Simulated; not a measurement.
## Electronic structure of C4H3F7 (SMILES FC(F)C(F)(F)CC(F)(F)F) in real space

Input

```
crystal:
  periodic: [false, false, false]
  atoms:
    - {symbol: F, position_ang: [0.011989, -0.341778, 2.217962]}
    - {symbol: C, position_ang: [0.399880, 0.707652, 1.462265]}
    - {symbol: F, position_ang: [0.282289, 1.826487, 2.194243]}
    - {symbol: C, position_ang: [-0.525361, 0.810039, 0.240788]}
    - {symbol: F, position_ang: [-0.058522, 1.819123, -0.528391]}
    - {symbol: F, position_ang: [-1.756012, 1.165296, 0.674004]}
    - {symbol: C, position_ang: [-0.689724, -0.458185, -0.573739]}
    - {symbol: C, position_ang: [0.551837, -1.017765, -1.225869]}
    - {symbol: F, position_ang: [1.492762, -1.342361, -0.325168]}
    - {symbol: F, position_ang: [0.243240, -2.132722, -1.894783]}
    - {symbol: F, position_ang: [1.107608, -0.169263, -2.090493]}
    - {symbol: H, position_ang: [1.444339, 0.577123, 1.170078]}
    - {symbol: H, position_ang: [-1.410910, -0.240522, -1.363183]}
    - {symbol: H, position_ang: [-1.106214, -1.232323, 0.071088]}
basis:
  gaussian: {orbitals: def2-TZVPP}
hamiltonian: {xc: pbe0, dispersion: d4}
output: {orbitals: {seedname: orbitals}}
```

Run with:

```sh
dft run in.yaml --threads 4 --pin off --events-out ev --progress --plain --max-ram 66560MiB --backend cuda --devices 0, --max-vram 37GiB
```

Geometry: PBE0-D4/def2-TZVP.

These are results of RKS PBE0-D4/def2-TZVPP, not measurements.

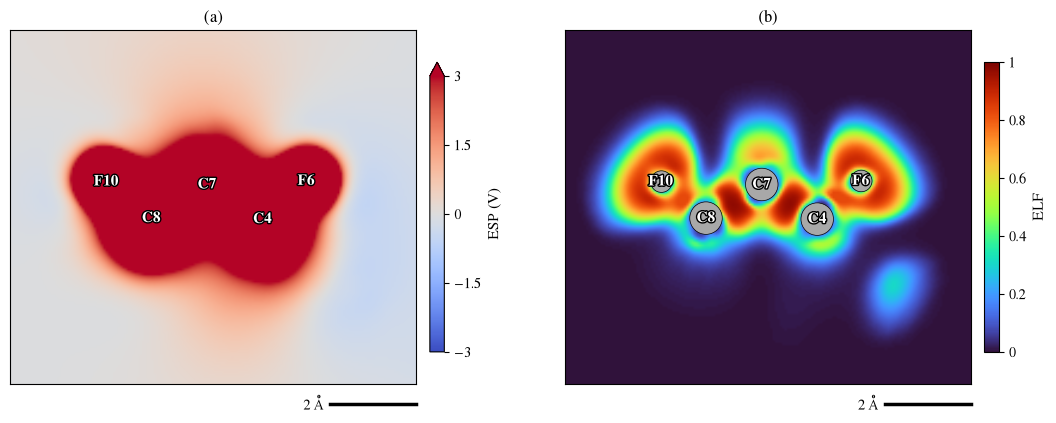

Figure 1. (a) molecular electrostatic potential; (b) electron localisation function on the plane of atoms C7, C8 and F10. Grey discs cover the atomic cores in the ELF map.

> Interpret the plot.

The plane passes through C and F nuclei. C–F (1.35 Å): the ELF peaks at about 0.85 between the atoms, as expected for a shared but strongly polarised pair. C–C (1.51 Å): the ELF peaks at about 1 between the atoms, as expected for a covalent bond. The ELF also peaks beside F10 and F6, away from the bonds: lone-pair regions. In this plane, outside the dense part of the molecule, the potential is most negative (−0.5 V) near F6.

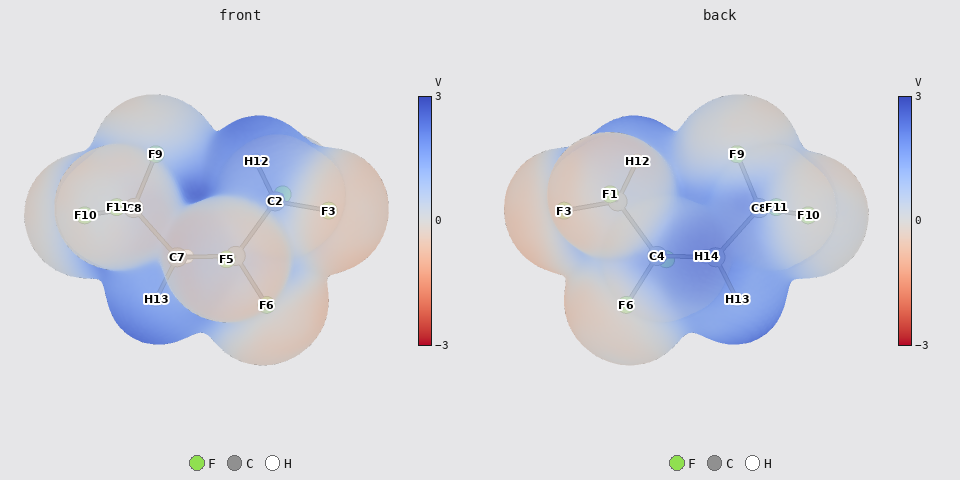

Figure 2. The molecular electrostatic potential painted on the density surface at 0.004 e/bohr³, seen from the front and from behind; red is negative and blue positive.

> Describe the electrostatic potential map.

The most negative region (about −0.5 V, or −12 kcal/mol for a unit charge) lies over F3 and F6, the most positive (about +2.3 V, or +53 kcal/mol for a unit charge) over the C and H atoms.

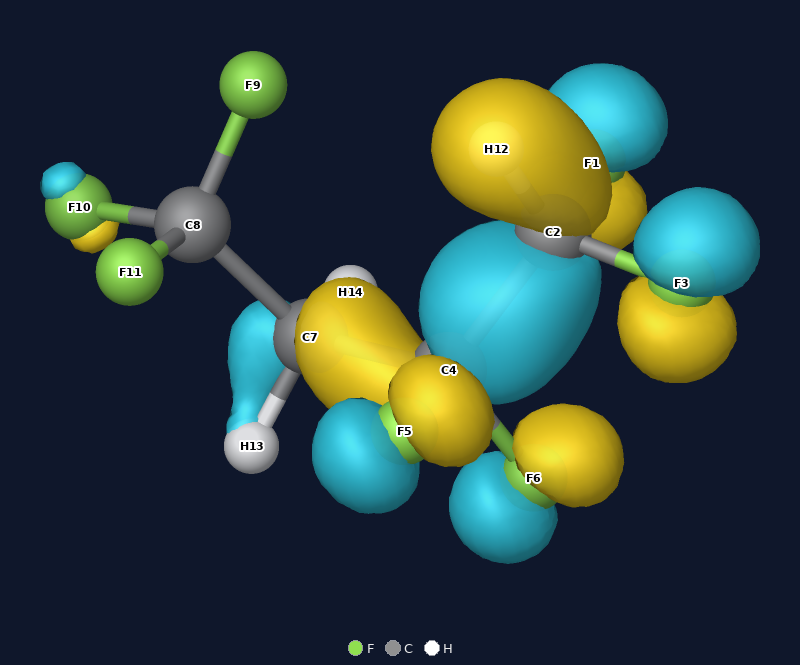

Figure 3. The HOMO at ±0.15 Å⁻³ᐟ² (yellow and cyan are the two phases), seen at a tilt.

> Where does this orbital lie, and at what energy?

By Hirshfeld shares it lies mainly on C2 (about 20 %), C4 (about 15 %), F3 (about 15 %), F1 (about 15 %), F5 (about 10 %) and F6 (about 10 %). Its energy is −10.03 eV.

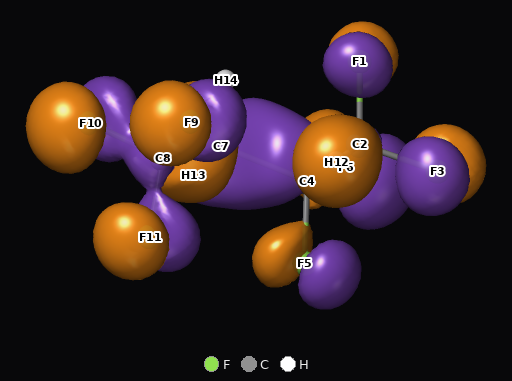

Figure 4. The HOMO−1 at ±0.08 Å⁻³ᐟ² (orange and purple are the two phases), seen from one side.

> Where does this orbital lie, and at what energy?

By Hirshfeld shares it lies mainly on F6 (about 15 %), C7 (about 15 %), F10 (about 10 %), C8 (about 10 %), F9 (about 10 %) and F3 (about 5 %). Its energy is −11.26 eV.

The PBE0-D4/def2-TZVPP single point behind this (14 atoms in its input) took 16 s on one NVIDIA H100 GPU, with 4 threads of AMD EPYC 7R13. The host and GPU were shared with other jobs. The program was a development build.
